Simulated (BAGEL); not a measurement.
**One shape, several levels: NO+ (nitrosonium)**

Aim: a comparison of 6 runs (HF/STO-3G, HF/3-21G, PBE exchange/STO-3G, B3LYP/3-21G, B3LYP/6-31G*, NEVPT2(10,8)/aug-cc-pVTZ) of NO+ (nitrosonium). 

Program for the calculation: BAGEL 1.2.2.

6 further runs of the same task are left out: 6 set aside as unsound or not needed.

**1. The system as given**

NO+ has 2 atoms, charge +1, and is taken as a singlet. As SMILES, `N#[O+]`. Geometry: the measured bond length.

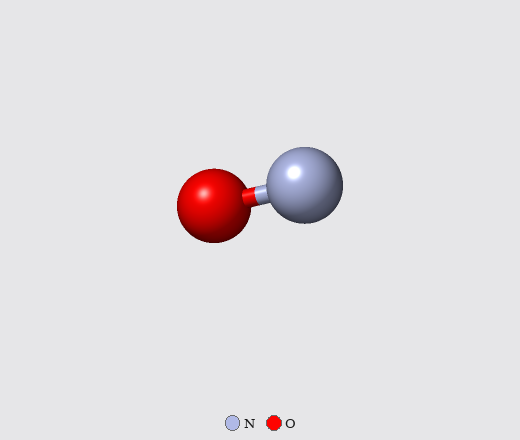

Viewed from a chosen angle; nitrogen light blue, oxygen red.

**2. A single-point energy at HF/STO-3G (run 1)**

Input file hf.json:

```json
{ "bagel" : [

{
  "title" : "molecule",
  "basis" : "sto-3g",
  "df_basis" : "qzvpp-jkfit",
  "angstrom" : "true",
  "geometry" : [
    { "atom" : "N", "xyz" : [       0.000000,       0.000000,       0.000000 ] },
    { "atom" : "O", "xyz" : [       0.000000,       0.000000,       1.063220 ] }
  ]
},

{ "title" : "hf", "charge" : 1, "df" : "false" },

{ "title" : "print", "file" : "orbitals.molden", "orbitals" : "true" }

]}
```

On the command line:

```sh
$ BAGEL_NUM_THREADS=1 BAGEL hf.json > hf.out
```

The program printed:

```text
* using 1 threads per process

  ===============================================================
  ===============================================================

  *** Geometry ***

  { "atom" : "N", "xyz" : [      0.000000,      0.000000,      0.000000 ] },
  { "atom" : "O", "xyz" : [      0.000000,      0.000000,      2.009195 ] },

  Number of auxiliary basis functions:      154

  Since a DF basis is specified, we compute 2- and 3-index integrals:
    o Being stored without compression. Storage requirement is 0.000 GB

  Number of basis functions:       10
  Number of electrons      :       15

    * METHOD: MOLECULE                             0.04

  *** RHF ***

  === Nuclear Repulsion ===
    27.8718645224

      * DIIS with orbital gradients will be used.

  === RHF iteration (sto-3g) ===
      0       -127.14146670          0.04002583           0.00
      1       -127.18347485          0.00839031           0.00
      2       -127.18532909          0.00732318           0.00
      3       -127.18618298          0.00040815           0.00
      4       -127.18619633          0.00016367           0.00
      5       -127.18619796          0.00000283           0.00
      6       -127.18619796          0.00000008           0.00
      7       -127.18619796          0.00000001           0.00
      8       -127.18619796          0.00000000           0.00
    * SCF iteration converged.

    * Permanent dipole moment:
           (   -0.000000,     0.000000,     0.151546) a.u.

    * METHOD: HF                                   0.05

    * METHOD: PRINT                                0.00

  ===============================================================
```

Wall time 0.36 s (1 thread of Intel Xeon Platinum 8259CL at 2.50GHz (Skylake/Cascade Lake), shared host).

**3. A single-point energy at HF/3-21G (run 2)**

Input file calc.json:

```json
{ "bagel": [

{
  "title": "molecule",
  "basis": "3-21g",
  "df_basis": "qzvpp-jkfit",
  "angstrom": true,
  "geometry": [
    { "atom": "N", "xyz": [       0.000000,       0.000000,       0.000000 ] },
    { "atom": "O", "xyz": [       0.000000,       0.000000,       1.063220 ] }
  ]
},

{ "title": "hf", "charge": 1, "df": false },

{ "title": "print", "file": "orbitals.molden", "orbitals": true }

]}
```

On the command line:

```sh
$ BAGEL_NUM_THREADS=1 BAGEL calc.json > calc.out
```

The program printed:

```text
* using 1 threads per process

  ===============================================================
  ===============================================================

  *** Geometry ***

  { "atom" : "N", "xyz" : [      0.000000,      0.000000,      0.000000 ] },
  { "atom" : "O", "xyz" : [      0.000000,      0.000000,      2.009195 ] },

  Number of auxiliary basis functions:      154

  Since a DF basis is specified, we compute 2- and 3-index integrals:
    o Being stored without compression. Storage requirement is 0.000 GB

  Number of basis functions:       18
  Number of electrons      :       15

    * METHOD: MOLECULE                             0.02

  *** RHF ***

  === Nuclear Repulsion ===
    27.8718645224

      * DIIS with orbital gradients will be used.

  === RHF iteration (3-21g) ===
      0       -127.67668007          0.06154400           0.00
      1       -128.12559546          0.01189766           0.00
      2       -128.13620527          0.00292992           0.00
      3       -128.13672075          0.00198334           0.00
      4       -128.13679083          0.00062755           0.00
      5       -128.13680716          0.00012017           0.00
      6       -128.13680795          0.00001794           0.00
      7       -128.13680798          0.00000195           0.00
      8       -128.13680798          0.00000022           0.00
      9       -128.13680798          0.00000005           0.00
     10       -128.13680798          0.00000001           0.00
    * SCF iteration converged.

    * Permanent dipole moment:
           (    0.000000,    -0.000000,     0.364251) a.u.

    * METHOD: HF                                   0.06

    * METHOD: PRINT                                0.00

  ===============================================================
```

Run time: 0.32 s. Hardware: 1 thread of Intel Xeon Platinum 8259CL at 2.50GHz (Skylake/Cascade Lake), shared host.

**4. Energy and gradient at PBE exchange/STO-3G (density fitting with svp-jkfit) (run 3)**

Input file input.json:

```json
{ "bagel" : [

{
  "title" : "molecule",
  "basis" : "sto-3g",
  "df_basis" : "svp-jkfit",
  "angstrom" : "false",
  "finite_nucleus" : "true",
  "geometry" : [
    { "atom" : "N", "xyz" : [  0.00000000,  0.00000000,  0.00000000 ] },
    { "atom" : "O", "xyz" : [  0.00000000,  0.00000000,  2.00919461 ] }
  ]
},
{
  "title" : "force",
  "method" : [
    { "title" : "ks", "xc_func" : "pbex", "charge" : 1, "maxiter" : 80 }
  ]
}

]}
```

On the command line:

```sh
$ BAGEL_NUM_THREADS=1 BAGEL input.json > input.out
```

The program printed:

```text
* using 1 threads per process

  ===============================================================
  ===============================================================

  *** Geometry ***

  { "atom" : "N", "xyz" : [      0.000000,      0.000000,      0.000000 ] },
  { "atom" : "O", "xyz" : [      0.000000,      0.000000,      2.009195 ] },

  Number of auxiliary basis functions:      154

  Since a DF basis is specified, we compute 2- and 3-index integrals:
    o Being stored without compression. Storage requirement is 0.000 GB

  Number of basis functions:       10
  Number of electrons      :       15

    * METHOD: MOLECULE                             0.02

  The gradients will be computed analytically.

  *** Kohn-Sham DFT ***

    * Removing 2041 points whose weight is below 1.00e-10
    * Grid points: 27771

  === Nuclear Repulsion ===
    27.8718645378

       - DIIS with orbital gradients will be used.

  === KS iteration (pbex / sto-3g) ===
      0       -122.26665461          0.18019085           0.02
      1       -122.53111436          0.26229296           0.02
      2       -123.84352853          0.18587431           0.02
      3       -126.94714985          0.11940107           0.02
      4       -125.77056561          0.26924965           0.02
      5       -127.14736276          0.01551402           0.02
      6       -127.15084030          0.00163615           0.02
      7       -127.15087801          0.00021766           0.02
      8       -127.15087869          0.00001237           0.02
      9       -127.15087869          0.00000025           0.02
     10       -127.15087869          0.00000001           0.02
    * SCF iteration converged.

    * Permanent dipole moment:
           (   -0.000000,     0.000000,     0.049699) a.u.

  * Nuclear energy gradient

    o Atom   0
        x         -0.0000000000
        y          0.0000000000
        z          0.5169800258
    o Atom   1
        x          0.0000000000
        y         -0.0000000000
        z         -0.5169819116
  * Gradient computed with                              0.20

    * METHOD: FORCE                                0.42

  ===============================================================
```

Wall time 0.72 s (1 thread of Intel Xeon Platinum 8259CL at 2.50GHz (Skylake/Cascade Lake), shared host).

Runs 4 to 5 aren't shown in full; the table further down has their settings and results.

**5. The energy at NEVPT2(10,8)/aug-cc-pVTZ (density fitting with cc-pvtz-jkfit) (run 6)**

Input file nevpt2.json:

```json
{ "bagel": [

{
  "title": "molecule",
  "basis": "aug-cc-pvtz.json",
  "df_basis": "cc-pvtz-jkfit",
  "angstrom": true,
  "geometry": [
    { "atom": "N", "xyz": [    0.000000,    0.000000,    0.000000 ] },
    { "atom": "O", "xyz": [    0.000000,    0.000000,    1.063220 ] }
  ]
},
{ "title": "hf", "charge": 1 },
{ "title": "casscf", "nstate": 1, "nact": 8, "nclosed": 2, "charge": 1, "maxiter": 200, "natocc": true },
{ "title": "nevpt2", "nstate": 1, "nact": 8, "nclosed": 2, "charge": 1, "maxiter": 200, "natocc": true, "ncore": 2 }

]}
```

The basis set aug-cc-pVTZ is read from a file made from the Basis Set Exchange's data (not shown).

On the command line:

```sh
$ BAGEL_NUM_THREADS=1 BAGEL nevpt2.json > nevpt2.out
```

The program printed:

```text
* using 1 threads per process

  ===============================================================
  ===============================================================

  *** Geometry ***

  { "atom" : "N", "xyz" : [      0.000000,      0.000000,      0.000000 ] },
  { "atom" : "O", "xyz" : [      0.000000,      0.000000,      2.009195 ] },

  Number of auxiliary basis functions:      158

  Since a DF basis is specified, we compute 2- and 3-index integrals:
    o Being stored without compression. Storage requirement is 0.011 GB

  Number of basis functions:       92
  Number of electrons      :       15

    * METHOD: MOLECULE                             0.06

  *** RHF ***

  === Nuclear Repulsion ===
    27.8718645224

      * DIIS with orbital gradients will be used.

  === RHF iteration (aug-cc-pvtz.json) ===
      0       -128.92951660          0.01259212           0.01
      1       -128.95319773          0.00859957           0.01
      2       -128.96484339          0.00240186           0.01
[... 7 lines of this table left out ...]
     10       -128.96608739          0.00000001           0.01
    * SCF iteration converged.

    * Permanent dipole moment:
           (   -0.000000,     0.000000,     0.253277) a.u.

    * METHOD: HF                                   0.21

  ---------------------------
      CASSCF calculation
  ---------------------------

    * nstate   :      1
    * nclosed  :      2
    * nact     :      8
    * nvirt    :     82
  === CASSCF iteration (aug-cc-pvtz.json) ===

    * Using the second-order algorithm

      0  0      -129.05204975     6.90e-03      0.04

      1  0      -129.08913751     1.96e-03      0.16
[... 27 lines of this table left out ...]
     15  0      -129.14172511     5.66e-09      0.12

    * Second-order optimization converged. *

     guess   0:   closed 11111...             open ........

  === FCI iteration ===

      0  0      -128.96209434     1.25e-02      0.00
      1  0      -129.11867956     5.00e-03      0.00
      2  0      -129.13840233     1.85e-03      0.00
[... 13 lines of this table left out ...]
     16  0 *    -129.14172511     5.50e-11      0.00

     * ci vector, state   0, <S^2> = -0.0000
       22222...    -0.9614055301
       2222.2..     0.1198938861
       222.2.2.     0.1198938861
       222baba.    -0.0796856586
       222abab.    -0.0796856586
       2.2222..     0.0514287322
       2.222.2.     0.0514287322
       222aabb.    -0.0513012254
       222bbaa.    -0.0513012254

    * METHOD: CASSCF                               2.55

    * freezing 2 orbitals

  === DF-NEVPT2 calculation ===

    * 3-index integral transformation done
    * assembly done

      NEVPT2 correlation energy:   -0.2100648144      0.09

          (+0)      0.0000000000
          (+0)'     0.0000000000
          (+1)      0.0000000000
          (+1)'     0.0000000000
          (+2)      0.0000000000
          (-1)      0.0000000000
          (-1)'    -0.0846656224
          (-2)     -0.1253991919

      NEVPT2 total energy:       -129.3517899280

    * METHOD: NEVPT2                              11.39

  ===============================================================
```

It took 15 s on 1 thread of Intel Xeon Platinum 8259CL at 2.50GHz (Skylake/Cascade Lake), shared host; peak memory 0.52 GiB.

**6. Overview of the runs**

| run | level | integral approximation | nucleus | energy (Eh) | wall time |
| --- | --- | --- | --- | --- | --- |
| 1 | HF/STO-3G | none | point | -127.186198 | 0.36 s |
| 2 | HF/3-21G | none | point | -128.136808 | 0.32 s |
| 3 | PBE exchange/STO-3G (density fitting with svp-jkfit) | svp-jkfit | finite | -127.150879 | 0.72 s |
| 4 | B3LYP/3-21G (density fitting with qzvpp-jkfit) | qzvpp-jkfit | point | -128.775905 | 0.72 s |
| 5 | B3LYP/6-31G* (density fitting with qzvpp-jkfit, spherical functions) | qzvpp-jkfit | point | -129.527303 | 1.4 s |
| 6 | NEVPT2(10,8)/aug-cc-pVTZ (density fitting with cc-pvtz-jkfit) | cc-pvtz-jkfit | point | -129.351790 | 15 s |

**7. Results**

| quantity | value |
| --- | --- |
| run 6: total energy | -129.35179 Eh |

Over runs 1, 2, 4 the HOMO–LUMO gap runs from 11.01 eV (B3LYP/3-21G) to 22.73 eV (HF/3-21G). Exact exchange widens orbital gaps. Totals of different functionals can't be ranked against each other. In runs 1, 3 the basis is minimal, so the values are rough. All runs together took 18 s, the longest 15 s.
